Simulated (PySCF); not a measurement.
NMR shielding calculation, with input and output: C$_{5}$H$_{9}$FGeO$_{2}$

System: C$_{5}$H$_{9}$FGeO$_{2}$.
Method: GIAO mPW1PW91/6-31G* NMR shielding, non-relativistic, gas phase (PySCF 2.14.0).

The geometry comes from this level: GFN2-xTB. Figures and captions count atoms from 1; the log counts them from 0 in places.

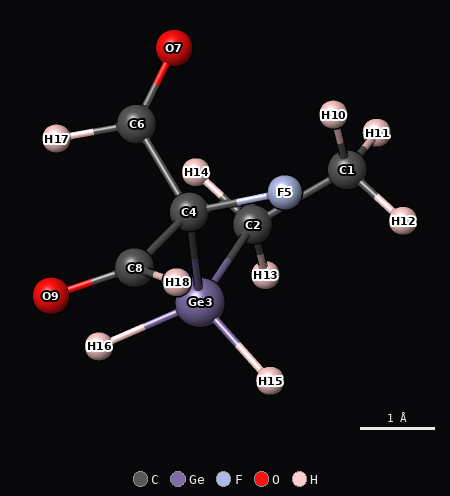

Figure 1. The input geometry (ball-and-stick view, seen at a tilt; atoms are numbered from 1 in the order of the input). Sticks mark near contacts.

Input:
```
{"job": {"xc": "mPW1PW91", "basis": "6-31G*", "kind": "nmr", "pop": false}, "charge": 0, "multiplicity": 1}
C     -2.172004    -0.033318     0.963302
C     -1.431492    -1.202880     0.323813
Ge    -0.121634    -0.613295    -1.047866
C      1.102789     0.825422    -0.223401
F      0.310861     1.943553    -0.056290
C      1.542976     0.220901     1.054138
O      1.073458     0.446386     2.133549
C      2.190303     1.058782    -1.187918
O      2.963542     0.197535    -1.520737
H     -1.483296     0.597143     1.521458
H     -2.931014    -0.399244     1.651417
H     -2.660512     0.577412     0.205443
H     -2.138263    -1.882431    -0.156526
H     -0.899284    -1.773501     1.087818
H     -0.741975     0.145633    -2.197562
H      0.810737    -1.665910    -1.585471
H      2.347087    -0.520962     0.885046
H      2.228962     2.085093    -1.590593
```

The first line tells a small driver script what to run in PySCF; the rest is the geometry in Å.

Launched with:
```bash
OMP_NUM_THREADS=1 python <driver script> task.json out
```

The program's output:
```
coarse grid: 71224 points
cycle   1  E = -2522.6507326362  dE =  7.296e-01  |g| = 1.261e+00  |ddm| = 4.061e+00
cycle   2  E = -2521.4462961410  dE =  1.204e+00  |g| = 2.756e+00  |ddm| = 3.587e+00
cycle   3  E = -2522.9516728363  dE = -1.505e+00  |g| = 2.445e-01  |ddm| = 2.806e+00
cycle   4  E = -2522.9609858891  dE = -9.313e-03  |g| = 1.224e-01  |ddm| = 3.112e-01
cycle   5  E = -2522.9635407515  dE = -2.555e-03  |g| = 2.588e-02  |ddm| = 1.045e-01
cycle   6  E = -2522.9636595506  dE = -1.188e-04  |g| = 1.162e-02  |ddm| = 2.617e-02
cycle   7  E = -2522.9636838889  dE = -2.434e-05  |g| = 3.648e-03  |ddm| = 1.110e-02
cycle   8  E = -2522.9636864038  dE = -2.515e-06  |g| = 1.152e-03  |ddm| = 3.882e-03
final grid: 151448 points
cycle   9  E = -2522.9636196148  dE =  4.020e-07  |g| = 2.043e-03  |ddm| = 3.789e-03
cycle  10  E = -2522.9636171360  dE =  2.479e-06  |g| = 4.115e-03  |ddm| = 4.780e-03
cycle  11  E = -2522.9636204112  dE = -3.275e-06  |g| = 2.969e-04  |ddm| = 3.285e-03
cycle  12  E = -2522.9636204269  dE = -1.573e-08  |g| = 3.322e-05  |ddm| = 2.286e-04
cycle  13  E = -2522.9636204271  dE = -1.719e-10  |g| = 1.755e-05  |ddm| = 4.485e-05
```

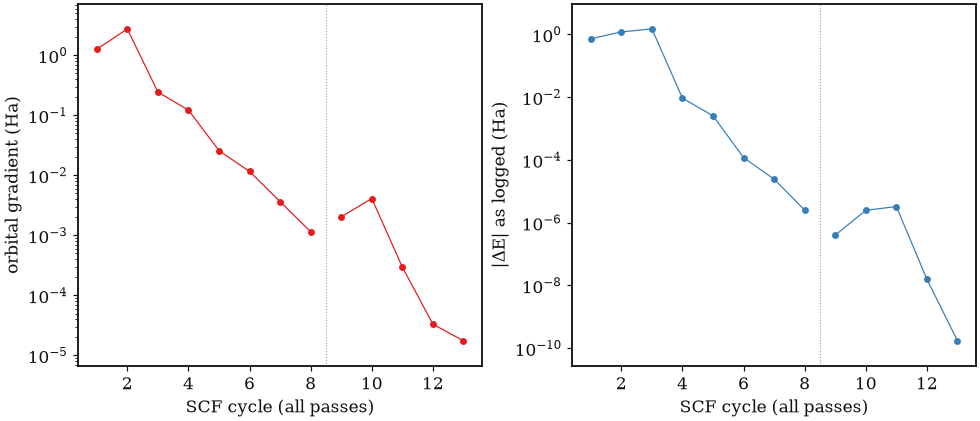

Figure 2. Convergence of the self-consistent field: orbital gradient and size of the energy change against the SCF cycle. The dotted line marks the change from a coarse to the final integration grid. The first 8 cycles use a coarse grid, the final grid takes over at cycle 9, and the field converges after 13 cycles in all.

```
converged SCF energy = -2522.9636204271

GIAO shielding tensors (ppm)
atom      isotropic    diamagn.    paramagn.     s11        s22        s33       span
  0 C      184.771     248.881     -64.111    176.524    182.046    195.742     19.218
  1 C      183.205     244.453     -61.248    171.261    185.546    192.808     21.547
  2 Ge    1575.480    2761.577   -1186.097   1460.937   1596.666   1668.837    207.900
  3 C       82.349     250.537    -168.188     52.282     91.416    103.348     51.066
  4 F      396.710     474.119     -77.409    357.327    391.835    440.967     83.640
  5 C       17.680     251.884    -234.204    -63.788     14.512    102.316    166.104
  6 O     -232.209     397.131    -629.341   -780.950   -320.939    405.261   1186.211
  7 C       10.603     251.812    -241.209    -69.983      2.018     99.774    169.757
  8 O     -257.036     398.245    -655.281   -844.530   -325.562    398.985   1243.515
  9 H       30.616      31.817      -1.201     25.029     30.959     35.861     10.832
 10 H       31.241      29.894       1.347     26.023     28.540     39.161     13.138
 11 H       31.357      31.187       0.169     26.805     30.139     37.125     10.320
 12 H       31.263      29.601       1.662     25.374     29.480     38.936     13.562
 13 H       30.952      30.884       0.069     26.773     29.296     36.788     10.015
 14 H       27.825      30.977      -3.152     22.050     23.165     38.261     16.211
 15 H       27.645      31.020      -3.375     20.341     23.055     39.540     19.199
 16 H       22.870      29.151      -6.281     20.816     21.746     26.046      5.230
 17 H       22.189      26.192      -4.003     19.661     21.387     25.519      5.858
```

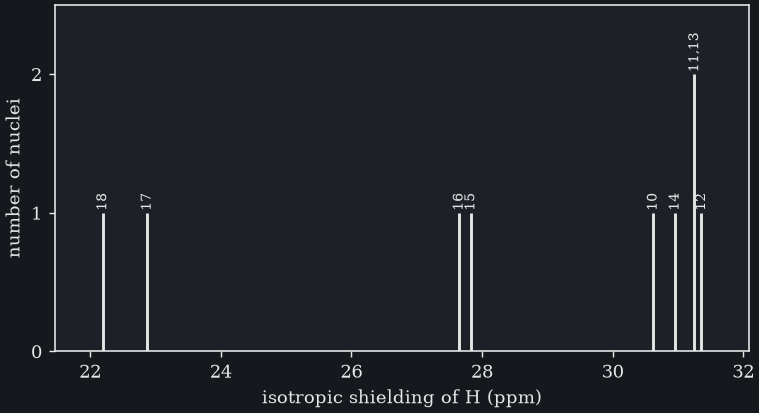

Figure 3. Isotropic shieldings of the hydrogen nuclei in this fixed geometry, labelled by atom number; shielding grows to the right, so chemical shift grows to the left. The least shielded is H18 (22.2 ppm), the most shielded H12 (31.4 ppm).

Summary:

- outcome: converged
- total energy: −2522.963620 hartree
- HOMO: −7.44 eV
- LUMO: −1.25 eV
- dipole moment: 2.32 D
- isotropic shielding, C: 10.6 to 184.8 ppm
- isotropic shielding, Ge: 1575.5 ppm
- isotropic shielding, F: 396.7 ppm
- isotropic shielding, O: −257.0 to −232.2 ppm
- isotropic shielding, H: 22.2 to 31.4 ppm
- hardware: 1 CPU thread, shared host
- wall time: 25 s
- peak memory: 0.87 GiB

Remarks:

Spin–orbit coupling is left out, which matters for the heavy atoms.

Hardware used: one thread of Intel Xeon Platinum 8581C. The machine was shared with other jobs.
